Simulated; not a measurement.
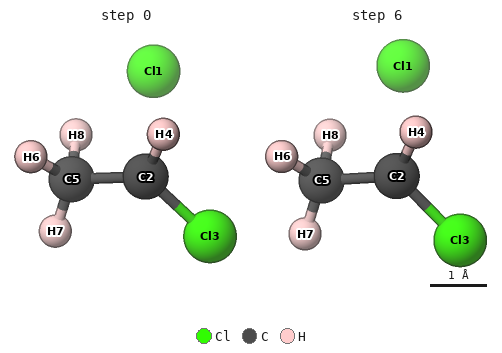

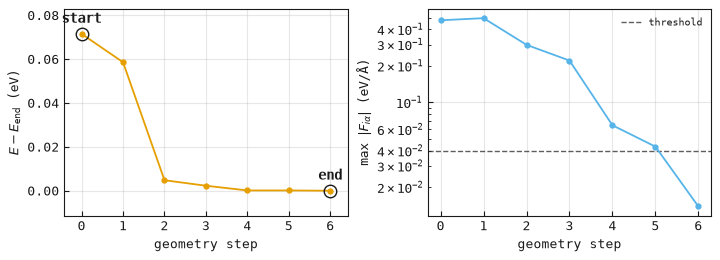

First and last geometry of a constrained relaxation of C2H4Cl2, with the history of the run. A ball-and-stick model, seen from a free direction.

The reaction that was planned forms Cl1–H8 and breaks Cl1–C2, C5–H8 (atoms numbered from 1 in input order).

Theory: RKS PBE0-D4/def2-SVP. Set-up: held fixed: the distance between atoms 1 (Cl) and 8 (H), the distance between atoms 1 (Cl) and 2 (C), the distance between atoms 5 (C) and 8 (H), counting from 1; force threshold 0.04 eV/Å; at most 150 steps.

Q: Read the history and describe the run.

A: It converged. Over 6 geometry steps the energy falls by 0.072 eV. Largest force component left free by the constraints: 0.48 eV/Å at the start, 0.014 eV/Å at the end. Cl1 moves most after the best rigid fit: 0.11 Å. Largest moves by element: Cl 0.11 Å, H 0.09 Å, C 0.05 Å. Some distances before and after: C5–H6 1.084 → 1.098 Å, C2–Cl3 1.658 → 1.671 Å, C2–H4 1.080 → 1.093 Å, C2–C5 1.420 → 1.430 Å. Among the angles between lasting bonds that change: C2–C5–H8 99.4° → 93.5°, H7–C5–H8 107.3° → 111.7°. Cost: 7.5 s on 4 threads of Arm Neoverse V1, on a shared host.
